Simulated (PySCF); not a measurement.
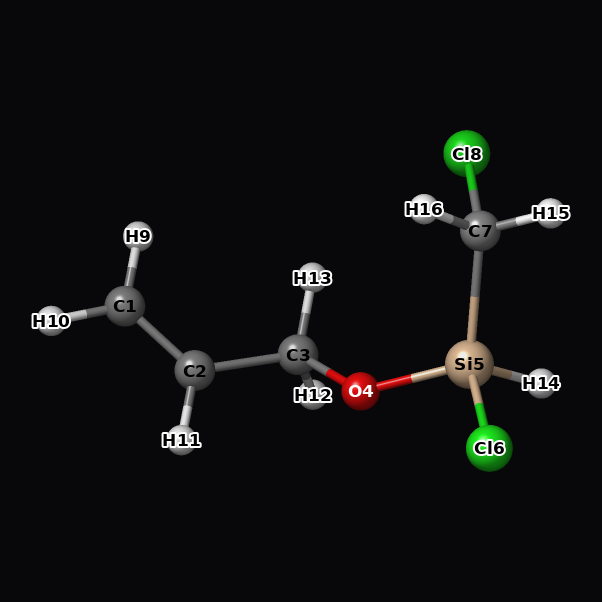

Computed geometry: GFN2-xTB optimisation. No frequency run is at hand to confirm it as a minimum. Electric field gradients from the ground-state density, PBE0/pcSseg-1 (PySCF 2.14.0), non-relativistic apart from any core potentials.

Give the largest field-gradient component, the quadrupole coupling constant and the asymmetry for 17O at O4 (Q = −25.6 mb), 35Cl at Cl6 (Q = −81.7 mb), 35Cl at Cl8 (Q = −81.7 mb).

| atom | V_zz (a.u.) | e²qQ/h (MHz) | η |
| --- | --- | --- | --- |
| O4 | 1.724 | −10.37 | 0.36 |
| Cl6 | 1.998 | −38.4 | 0.03 |
| Cl8 | 4.021 | −77.2 | 0.03 |

The geometry is semi-empirical. Around Si such bond lengths and angles can be off by a tenth of an ångström or more and by several degrees, and values that hang on the shape move with them.

The PBE0/pcSseg-1 NMR shielding run behind this (16 atoms in its input) took 61 s on one thread of Arm Neoverse N1, with a peak memory of 0.87 GiB. The host was shared with other jobs.
